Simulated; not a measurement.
A ladder of methods for BH2SF (SMILES FBS)

BH2SF has 5 atoms, charge 0, and is taken as a singlet. As SMILES, `FBS`. Geometry: relaxed at PBE0-D4/def2-TZVP. This is one conformer, not always the lowest.

```xyz
5

F    -1.1191   -0.9059   -1.0692
B    -0.4128   -0.3391   -0.1061
S     0.9724    0.6986   -0.5794
H    -0.7120   -0.5309    1.0337
H     1.3214    1.0037    0.6796
```

Each level gives the energy change with the S3–H5 bond stretched from 1.342 to 1.677 Å (eV). The values are calculated.

| level | kind | program | value (eV) | less FCI/STO-3G | CPU time (all runs) |
| --- | --- | --- | --- | --- | --- |
| SVWN5/STO-3G (restricted) | LDA | unnamed code | 0.95 | +0.01 | 1.5 s |
| BLYP/STO-3G (restricted) | GGA | unnamed code | 0.84 | -0.10 | 2.4 s |
| r2SCAN/STO-3G (restricted) | meta-GGA | unnamed code | 1.01 | +0.07 | 5.3 s |
| r2SCAN0/STO-3G (restricted) | hybrid meta-GGA | unnamed code | 1.15 | +0.21 | 5.5 s |
| HSE06/STO-3G (restricted) | range-separated hybrid | unnamed code | 1.08 | +0.14 | 2.8 s |
| RPA@PBE/STO-3G (restricted) | RPA | unnamed code | 0.89 | -0.05 | 3.3 s |
| CCSDT/STO-3G (restricted) | coupled cluster or CI | unnamed code | 0.94 | 0.00 | 0.81 s |
| CCSDTQ/STO-3G (restricted) | coupled cluster or CI | unnamed code | 0.94 | 0.00 | 20 s |
| FCI/STO-3G | exact in the basis | unnamed code | 0.94 | 0.00 | 41 s |

FCI/STO-3G is exact within its basis and frozen core, so for wave-function methods in that basis the difference is their error; functionals converge differently with the basis, so for them it is only a difference. The first shape isn't each level's own minimum. The values span 0.84 to 1.15 eV. All rows use very small basis sets, so even the best lies far from the true value. CPU times are rough (shared hosts): they show what a rung costs within a factor of a few.

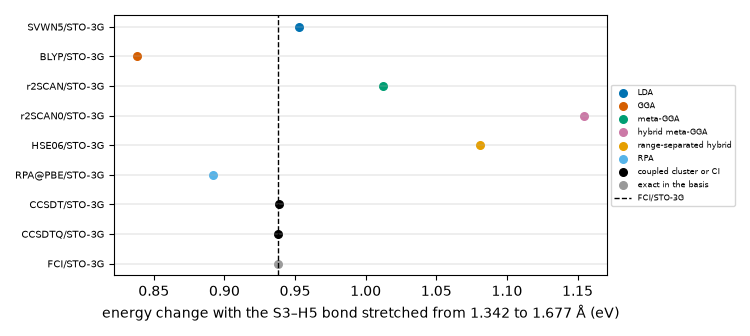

The values of the table, level by level.

Hardware used for the timed runs behind this: one thread of Arm Neoverse V1. The machines were shared, and the program was a development build.
